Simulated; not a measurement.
# VCuNi in the AlB2 type: phonon-mediated transition temperature

Wanted: λ, ω_log and Tc of VCuNi in the AlB2 type. The cell shown first is a relaxed one, from steps not shown here.

Calculated with an electronic-structure code; DFT LDA, scalar-relativistic, plane waves, PAW; PAW set soft_1.

The structure was built from a prototype and need not be the compound's stable phase.

**1. The cell after earlier relaxation steps**

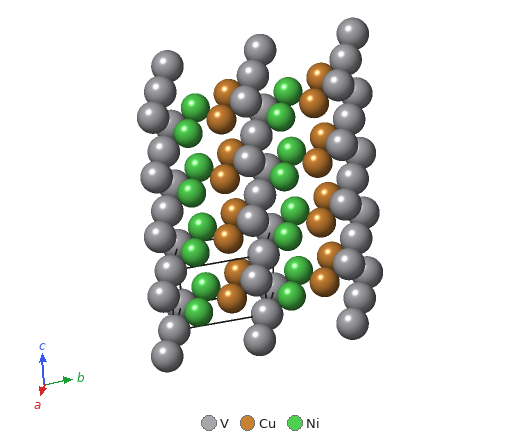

Start, viewed slightly off an axis; vanadium grey, copper orange, nickel green. 2×2×4 cells are drawn. Some periodic images of atoms are drawn too.

**2. Electron–phonon run: q 3×3×3, k 6×6×9, scattering 12×12×16**

The run that gives the couplings also evaluates McMillan's and Allen and Dynes's formulas and, where asked, the Eliashberg equations, over a range of μ*.

File input.yaml:

```yaml
crystal:
  lattice:
    - [4.0053353073, -3.3789e-06, 0.0]
    - [-2.0026647274, 3.4687238163, 0.0]
    - [0.0, 0.0, 2.3893401224]
  atoms:
    - { symbol: V, position: [0.0, 0.0, 0.0] }
    - { symbol: Cu, position: [0.3333333333, 0.6666666667, 0.5] }
    - { symbol: Ni, position: [0.6666666667, 0.3333333333, 0.5] }
kpoints:
  mp_grid: { grid: [6, 6, 9] }
hamiltonian:
  xc: lda
  pseudopotentials: { kind: paw, paw: { folder: soft_1 }, xc_functional: pbe }
scf:
  occupations: { method: methfessel_paxton, width: 0.2 }
output:
  eigenvalues: true
phonons:
  method: dfpt
  qmesh: [3, 3, 3]
  temperatures: { t_max: 1000, t_step: 50 }
  qpath:
    path:
      - [[0.0, 0.0, 0.0], [0.5, 0.0, 0.0], [0.33333333, 0.33333333, 0.0], [0.0, 0.0, 0.0], [0.0, 0.0, 0.5], [0.5, 0.0, 0.5], [0.33333333, 0.33333333, 0.5], [0.0, 0.0, 0.5]]
      - [[0.5, 0.0, 0.5], [0.5, 0.0, 0.0]]
      - [[0.33333333, 0.33333333, 0.5], [0.33333333, 0.33333333, 0.0]]
    npoints: 10
  electrical_resistivity:
    mesh: [12, 12, 16]
    temperatures: [20.0, 50.0, 77.0, 100.0, 150.0, 200.0, 300.0, 400.0, 600.0, 800.0]
  superconductivity: { mesh: [12, 12, 16] }
```

Command:

```
dft run input.yaml --threads 4 --pin off --max-ram 12288MiB --backend cpu --events-out ev --progress --plain --runs-dir out
```

Numbers of over 12 decimals in the logs are rounded to 6 here.

The log of the run:

```text
Warning: phonons: the dynamical matrix that this run interpolates holds no multipole term above the dipole-dipole one, and a site of this crystal is no centre of inversion, so its interpolated transverse optical and acoustic branches and sound speeds can stay off near Gamma, and the density of states and the thermodynamics with them. What a run solves at a wave vector of phonons.qpoints, Gamma apart, where the deck admits one, is free of this, and under fd what a larger phonons.supercell samples
Engine: dft, aarch64-unknown-linux-gnu
Pseudopotentials: kind: paw
Pseudopotential: V, paw, valence charge 13, recommended cutoff 420 eV (normal), soft_1/V.paw
Pseudopotential: Cu, paw, valence charge 19, recommended cutoff 420 eV (normal), soft_1/Cu.paw
Pseudopotential: Ni, paw, valence charge 18, recommended cutoff 420 eV (normal), soft_1/Ni.paw
Functional definition: SPW92
  exchange = slater_x
  correlation = pw_c
Crystal: 3 atoms, lattice volume = 33.196 Å³
Basis set: ecut = 420 eV, 655 PW (Γ), exchange–correlation on 54×54×32 points (8 copies of the dense FFT grid, shifted against one another)
Bands: 30, of which v1, the nominal top of the filled ones, is band 25 counted from 1 (24 counted from 0)
Symmetry: 12 space group operations
k-points: 35 of 324 (time reversal used)
Non-local potential: V, projectors of the file, l = 0: 3, l = 1: 2, l = 2: 3, l = 3: 1
Non-local potential: Cu, projectors of the file, l = 0: 3, l = 1: 2, l = 2: 3, l = 3: 1
Non-local potential: Ni, projectors of the file, l = 0: 3, l = 1: 2, l = 2: 3, l = 3: 1
PAW form: soft (Blöchl's): semilocal exchange-correlation on the pseudo side does not see the compensation charge
PAW frozen core: V, regenerated for the run's functional, and the local potential with it (the file was generated under x = pbe(κ = 0.804, μ = 0.219515), c = pbe(β = 0.066725))
PAW frozen core: Cu, regenerated for the run's functional, and the local potential with it (the file was generated under x = pbe(κ = 0.804, μ = 0.219515), c = pbe(β = 0.066725))
PAW frozen core: Ni, regenerated for the run's functional, and the local potential with it (the file was generated under x = pbe(κ = 0.804, μ = 0.219515), c = pbe(β = 0.066725))
PAW one-centre angular grid: V, 590 points (default); XC on 64 Gauss nodes
PAW one-centre angular grid: Cu, 590 points (default); XC on 64 Gauss nodes
PAW one-centre angular grid: Ni, 590 points (default); XC on 64 Gauss nodes
Initial density: superposition of atomic densities (chi_scale 0.1, normalization cell, long waves kept (reshape's long-wave potential 0.00 eV rms))
Initial wavefunctions: pseudopotential atomic-orbital guess
Functional: x = slater, c = lda
SCF iter   1: F=—  HF=-15202.023507 eV  |F-HF|=—  |Δ(HF+E_count)|=         —  Δρ=1.09e0  dr2=3.57e2  ethr=3.10e-3  ⟨swp⟩=4.6  Hψ=7267  notcnv=0  defer=2
automatic band count: the SCF goes on with 35 bands, as 30 were too few: they end inside the smearing window of the response
preconditioner: auto → none  [metal: Δε(μ)=0.041 eV  Ē_g=9.631 eV  σ=0.200 eV  W_gap=0.17  n_scr=8 (ndim 8)  ℏωp=32.9 eV  f_vac=0.000  D(μ)=5.12/eV (n_scr^D=70)  sad-step TF]
SCF iter   2: F=—  HF=-15195.788342 eV  |F-HF|=—  |Δ(HF+E_count)|=    6.24e0  S|Δr|=    0.00e0  Δρ=7.47e-1  dr2=1.75e2  ethr=3.10e-3  ⟨swp⟩=2.4  Hψ=2272  notcnv=0  defer=68
SCF iter   3: F=—  HF=-15191.026508 eV  |F-HF|=—  |Δ(HF+E_count)|=    4.76e0  S|Δr|=    0.00e0  Δρ=2.58e-1  dr2=2.21e1  ethr=3.10e-3  ⟨swp⟩=2.4  Hψ=2076  notcnv=0  defer=69
SCF iter   4: F=—  HF=-15190.119346 eV  |F-HF|=—  |Δ(HF+E_count)|=   9.07e-1  S|Δr|=    0.00e0  Δρ=1.19e-1  dr2=5.56e0  ethr=3.10e-3  ⟨swp⟩=2.0  Hψ=1704  notcnv=0  defer=114
SCF iter   5: F=—  HF=-15189.790919 eV  |F-HF|=—  |Δ(HF+E_count)|=   3.28e-1  S|Δr|=    0.00e0  Δρ=4.09e-2  dr2=3.50e-1  ethr=3.10e-3  ⟨swp⟩=2.0  Hψ=1350  notcnv=0  defer=114
SCF iter   6: F=—  HF=-15189.763793 eV  |F-HF|=—  |Δ(HF+E_count)|=   2.71e-2  S|Δr|=    0.00e0  Δρ=2.04e-2  dr2=1.33e-1  ethr=6.99e-4  ⟨swp⟩=1.6  Hψ=1520  notcnv=0  defer=111
SCF iter   7: F=—  HF=-15189.753643 eV  |F-HF|=—  |Δ(HF+E_count)|=   1.01e-2  S|Δr|=    0.00e0  Δρ=1.20e-2  dr2=4.36e-2  ethr=2.66e-4  ⟨swp⟩=1.0  Hψ=1106  notcnv=0  defer=111
SCF iter   8: F=—  HF=-15189.750516 eV  |F-HF|=—  |Δ(HF+E_count)|=   3.13e-3  S|Δr|=    0.00e0  Δρ=6.84e-3  dr2=1.44e-2  ethr=8.72e-5  ⟨swp⟩=1.0  Hψ=1106  notcnv=0  defer=111
SCF iter   9: F=—  HF=-15189.749284 eV  |F-HF|=—  |Δ(HF+E_count)|=   1.23e-3  S|Δr|=    0.00e0  Δρ=3.17e-3  dr2=3.22e-3  ethr=2.89e-5  ⟨swp⟩=1.0  Hψ=1106  notcnv=0  defer=111
SCF iter  10: F=—  HF=-15189.748963 eV  |F-HF|=—  |Δ(HF+E_count)|=   3.21e-4  S|Δr|=    0.00e0  Δρ=1.14e-3  dr2=3.90e-4  ethr=6.43e-6  ⟨swp⟩=1.0  Hψ=1116  notcnv=0  defer=111
[...]
SCF 1 converged in 15 iterations: F = -15189.748920 eV  dr2 = 2.23e-12
  greatest PAW one-centre occupation: 1.001 electrons in one spin orbital (limit 2), on the Ni atom at site 2 (counted from 0), in its partial waves of l = 1
Initial density: read from a saved state, or passed on in memory by an earlier SCF of this step, an earlier step, the calling program or the single point that the run made first
[...]
eigensolver tolerance schedule: the retry pair's looser diagonalisation over-reported the residual by 592914.47 of it (diagonalisation noise at 28.86 of the residual, at the tolerance the schedule requests for it); recorded, not acted on — ethr = c·dr2/N_el stays at c = 1.0e-1
preconditioner: auto → none  [metal: Δε(μ)=0.030 eV  Ē_g=5.275 eV  σ=0.200 eV  W_gap=0.13  n_scr=8 (ndim 8)  ℏωp=32.9 eV  f_vac=0.000  D(μ)=2.05/eV (n_scr^D=26)]
[...]
SCF 2 converged in 2 iterations: F = -15189.748920 eV  dr2 = 3.85e-12
phonons: the bands overlap, so this run is a metal and interpolates without the dipole-dipole term. If the crystal is really an insulator or semiconductor, its LO-TO splitting is missing
NSCF: frozen V_eff on 35 k-points
WARN: eigensolver did not converge (k=30): 1 band(s) unlocked after 20 sweeps at ethr=1.52e-12 eV (storage-precision floor; scheduled 1.00e-12 eV) (lowest unlocked band 34, counted from 0; max residual 4.49e-6 eV among the unlocked bands, 4.49e-6 eV over every band; other slots of this pass that fall short are told together in one closing line; warning suppressed until the next SCF loop or pass starts)
NSCF: frozen V_eff on 100 k-points
[...]
20.00     3.4770e-2              no     4.8484e-2     4.8484e-2     7.3405e-3       8.0044e-2         4.9208e-2
     50.00      1.0941e0              no      1.3606e0      1.3606e0     5.6108e-1        1.6041e0          1.2087e0
     77.00      3.7302e0              no      4.4388e0      4.4388e0      2.3128e0        4.6171e0          3.8704e0
    100.00      6.6163e0              no      7.7294e0      7.7294e0      4.3900e0        7.6280e0          6.7257e0
    150.00      1.3139e1              no      1.5135e1      1.5135e1      9.1482e0        1.4350e1          1.3198e1
    200.00      1.9438e1              no      2.2271e1      2.2271e1      1.3771e1        2.0976e1          1.9475e1
    300.00      3.1563e1              no      3.5910e1      3.5910e1      2.2869e1        3.4018e1          3.1559e1
    400.00      4.3352e1              no      4.9067e1      4.9067e1      3.1922e1        4.6913e1          4.3294e1
    600.00      6.6179e1              no      7.4454e1      7.4454e1      4.9628e1        7.2378e1          6.5997e1
    800.00      8.8130e1              no      9.8957e1      9.8957e1      6.6475e1        9.7581e1          8.7828e1
  mean free path at 20 K (of a tensor a third of its trace): 4584 nm by what each carries, 3151 by the Fermi surface alone
  mean free path at 50 K (of a tensor a third of its trace): 90.8 nm by what each carries, 67.5 by the Fermi surface alone
  Hall coefficient in a weak field at 50 K (a third of the trace): (none: it, or that of a finer mesh, parts from a neighbouring mesh's by over half of the finer one's) (as a tensor it moves by 51.6 % between the two finest meshes); by each state's relaxation time: 2.515e-10 m³/C; by a constant relaxation time: 2.074e-10 m³/C
  mean free path at 77 K (of a tensor a third of its trace): 24.0 nm by what each carries, 19.0 by the Fermi surface alone
  Hall coefficient in a weak field at 77 K (a third of the trace): 2.370e-10 m³/C (as a tensor it moves by 29.6 % between the two finest meshes); by each state's relaxation time: 2.383e-10 m³/C; by a constant relaxation time: 2.067e-10 m³/C
  mean free path at 100 K (of a tensor a third of its trace): 12.8 nm by what each carries, 10.6 by the Fermi surface alone
  Hall coefficient in a weak field at 100 K (a third of the trace): 2.297e-10 m³/C (as a tensor it moves by 23.1 % between the two finest meshes); by each state's relaxation time: 2.294e-10 m³/C; by a constant relaxation time: 2.063e-10 m³/C
  mean free path at 150 K (of a tensor a third of its trace): 6.12 nm by what each carries, 5.32 by the Fermi surface alone
  Hall coefficient in a weak field at 150 K (a third of the trace): 2.203e-10 m³/C (as a tensor it moves by 17.2 % between the two finest meshes); by each state's relaxation time: 2.193e-10 m³/C; by a constant relaxation time: 2.058e-10 m³/C
  mean free path at 200 K (of a tensor a third of its trace): 4.09 nm by what each carries, 3.59 by the Fermi surface alone
  Hall coefficient in a weak field at 200 K (a third of the trace): 2.181e-10 m³/C (as a tensor it moves by 14.5 % between the two finest meshes); by each state's relaxation time: 2.165e-10 m³/C; by a constant relaxation time: 2.053e-10 m³/C
  mean free path at 300 K (of a tensor a third of its trace): 2.52 nm by what each carries, 2.21 by the Fermi surface alone
  Hall coefficient in a weak field at 300 K (a third of the trace): 2.211e-10 m³/C (as a tensor it moves by 11.8 % between the two finest meshes); by each state's relaxation time: 2.181e-10 m³/C; by a constant relaxation time: 2.042e-10 m³/C
  mean free path at 400 K (of a tensor a third of its trace): 1.85 nm by what each carries, 1.61 by the Fermi surface alone
  Hall coefficient in a weak field at 400 K (a third of the trace): 2.271e-10 m³/C (as a tensor it moves by 9.8 % between the two finest meshes); by each state's relaxation time: 2.225e-10 m³/C; by a constant relaxation time: 2.035e-10 m³/C
  mean free path at 600 K (of a tensor a third of its trace): 1.24 nm by what each carries, 1.05 by the Fermi surface alone
  Hall coefficient in a weak field at 600 K (a third of the trace): 2.426e-10 m³/C (as a tensor it moves by 6.3 % between the two finest meshes); by each state's relaxation time: 2.350e-10 m³/C; by a constant relaxation time: 2.029e-10 m³/C
  mean free path at 800 K (of a tensor a third of its trace): 0.964 nm by what each carries, 0.790 by the Fermi surface alone
  Hall coefficient in a weak field at 800 K (a third of the trace): 2.592e-10 m³/C (as a tensor it moves by 2.9 % between the two finest meshes); by each state's relaxation time: 2.486e-10 m³/C; by a constant relaxation time: 2.028e-10 m³/C
  the resistivity times a path that all electrons share, by the Fermi surface of the deck's mesh alone (a third of the trace): 7.103e-16 Ω·m²
  not converged in the mesh (λ; λ_tr; the resistivity at 20 K by 60.72 %; the resistivity at 50 K by 25.27 %; the resistivity at 77 K by 26.91 %; the resistivity at 100 K by 29.29 %; the resistivity at 150 K by 31.17 %; the resistivity at 200 K by 29.42 %; the resistivity at 300 K by 24.28 %; the resistivity at 400 K by 19.70 %; the resistivity at 600 K by 13.17 %; the resistivity at 800 K by 8.92 %): between neighbo [...]
  vibrations of 27 cells: unjudged by the run; compare a larger repeat
  the changes of the potential over all sites missed a rigid shift's by 0.00 % (the site terms' by 0.01 %)
--- Superconductivity: potentials and phonons of a 3×3×3 supercell ---
           mesh         λ    ħω_log (meV)  μ* declared at (meV)
       12×12×16    0.7397          16.938               20.523
          6×6×8    0.6581          16.842               20.637
          3×3×4    1.0075          10.964               17.359
  λ by the species' shares of the modes' patterns: V 0.3418, Cu 0.1720, Ni 0.2259
  with the Fermi level up to 41.0 meV (the hardest mode) off, states and modes as they are: density of states 1.2923 to 1.7495 /eV of one spin and cell, λ 0.6409 to 0.8870
  transition temperature on the deck's mesh (K), isotropic and anisotropic, restricted to the Fermi surface (FSR) and over the full bandwidth (FBW), and the last with the density of states resolved in a narrower window:
        μ*   McMillan   Allen–Dynes      iso. FSR      iso. FBW    aniso. FSR    aniso. FBW  narrow window
      0.08      8.976         9.389         8.864         8.353        10.590        10.631         10.606
      0.10      7.783         8.108         7.474         7.068         9.198         9.244          9.228
      0.12      6.650         6.902         6.206         5.885         7.913         7.952          7.946
      0.13      6.108         6.330         5.618         5.334         7.311         7.343          7.342
      0.14      5.585         5.779         5.062         4.810         6.737         6.760          6.764
      0.16      4.597         4.745         4.047         3.848         5.673         5.672          5.687
      0.20      2.886         2.966         2.403         2.274         3.880         3.826          3.856
  isotope coefficients −∂ln Tc/∂ln M under μ* = 0.13, the force constants as they are, of the isotropic transitions restricted to the Fermi surface and over the full bandwidth: V 0.205 and 0.190, Cu 0.061 and 0.058, Ni 0.148 and 0.142
  gaps at the Fermi level over the full bandwidth under μ* = 0.1, 2.311 K: 0.825 to 2.142 meV
  gaps at the Fermi level over the full bandwidth under μ* = 0.13, 1.836 K: 0.594 to 1.715 meV
  gaps at the Fermi level over the full bandwidth under μ* = 0.16, 1.418 K: 0.408 to 1.337 meV
  not converged in the mesh (λ, the transition temperature): between neighbouring meshes, the two finest first, λ moves by 11.04 % and 53.10 % and the anisotropic transition temperature over the full bandwidth at μ* = 0.13 by 28.37 % and 50.18 %; converged means that the two finest part by at most 2.00 % and 5.00 %
  vibrations of 27 cells: unjudged by the run; compare a larger repeat
  the changes of the potential over all sites missed a rigid shift's by 0.00 % (the site terms' by 0.01 %)
[key lines of the parts left out:]
SCF converged after 15 iterations
Free energy (F): -15189.748920 eV
Fermi energy:    18.370551 eV
```

The job ended after 11 min (4 threads of Arm Neoverse V2, shared host; peak memory 5.7 GiB).

In the SCF lines HF is the Harris–Foulkes energy and dr2 the Hartree energy of the density residual, in eV; the loop may stop once dr2 is under the threshold and the program's other checks hold. Hψ counts applications of the Hamiltonian.

This run has no spin polarisation, although Ni and V can carry a moment.

Numbers from this step:

* volume per atom: 11.07 Å³/atom
* metallic on mesh: yes
* gap on the k-mesh: 0 eV
* zero point energy: 0.1149 eV/cell
* share of imaginary modes in the plain interpolation between solved wavevectors: 0
* highest frequency, solved or plainly interpolated: 331.1 cm⁻¹
* Debye temperature (second moment): 407 K
* resistivity at 300 K: 31.56 μΩ cm, mean of the axes
* coupling constant λ: 0.7397
* density of states at the Fermi level: 1.573 states/eV a spin and cell
* log mean phonon energy ħω_log: 16.94 meV
* transport coupling constant λ_tr: 0.7423, 0.7423, 1.052 (xx, yy, zz)
* Drude plasma energy: 4.68, 4.68, 6.71 eV (xx, yy, zz)
* resistivity times mean free path: 8.467, 8.467, 4.375 × 10⁻¹⁶ Ω m² (xx, yy, zz)
* second-moment phonon energy ħω₂: 20.52 meV

Transition temperatures:

```
  μ*  McMillan Tc (K)  Allen–Dynes Tc (K)  isotropic Fermi-surface Tc (K)  isotropic full bandwidth Tc (K)  anisotropic Fermi-surface Tc (K)  anisotropic full bandwidth Tc (K)  anisotropic narrow window Tc (K)
0.08             8.98                9.39                            8.86                             8.35                              10.6                               10.6                              10.6
 0.1             7.78                8.11                            7.47                             7.07                               9.2                               9.24                              9.23
0.12             6.65                 6.9                            6.21                             5.89                              7.91                               7.95                              7.95
0.13             6.11                6.33                            5.62                             5.33                              7.31                               7.34                              7.34
0.14             5.58                5.78                            5.06                             4.81                              6.74                               6.76                              6.76
0.16              4.6                4.74                            4.05                             3.85                              5.67                               5.67                              5.69
 0.2             2.89                2.97                             2.4                             2.27                              3.88                               3.83                              3.86
```

[end of part 1 of 2]

[Logs are printed without paths, hosts, clocks, repeated set-up lines and the standing remarks that a program may print on its own settings, such as how far it seeks lower states.]

[Hosts, paths, dates, database ids (printed as entryN), source tags and the programs' standing remarks are cut or masked in the printed files.]
